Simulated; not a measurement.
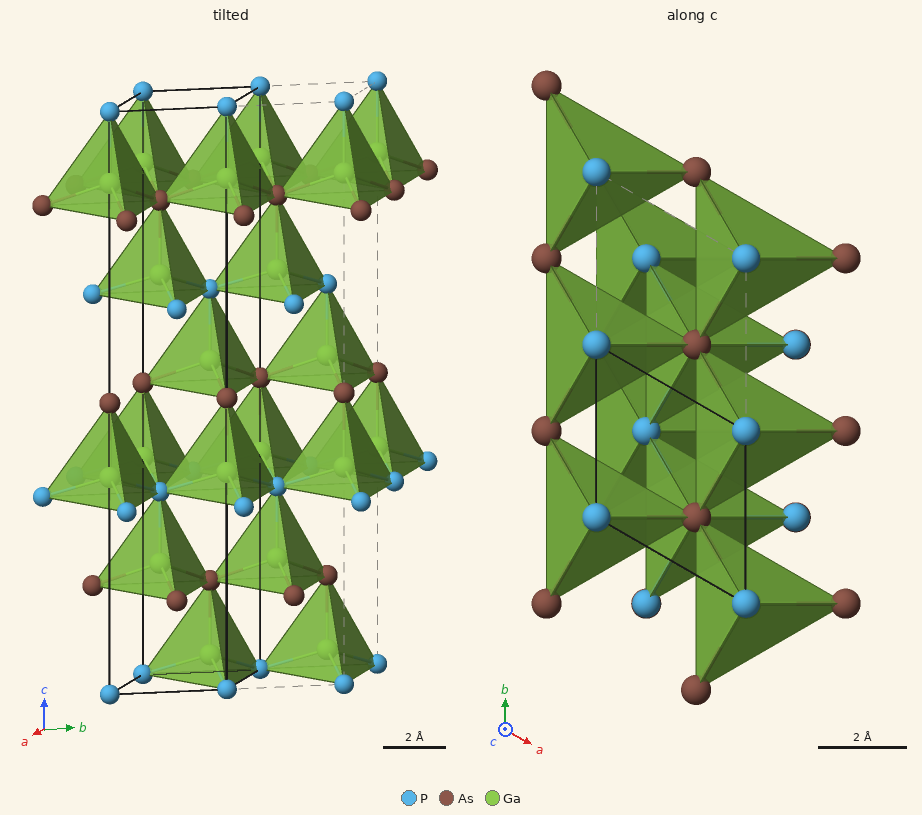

The figure gives a polyhedral picture of the atoms, viewed slightly off an axis and along the c axis. A 1×2×1 array of cells is drawn; the conventional unit cell has the solid edges. Some neighbours outside the box are added.

Ga₂AsP, space group R3m (No. 160), a = 3.93 Å, b = 3.93 Å, c = 19.26 Å, α = 90.00°, β = 90.00°, γ = 120.00°.

Results below were computed with an electronic-structure code, difference of finished runs, DFT, r2SCAN, plane waves, PAW; the settings were a 500 eV plane-wave basis.

Classify it as metallic or gapped, with the value.

Answer. A semiconductor at this level, with a gap of 1.46 eV.

Its origin is a structure type filled with these elements by a generator (whether the compound takes this form wasn't checked). Earlier steps of the study may have refined or changed the cell and positions. It was the input of a calculation with the program.
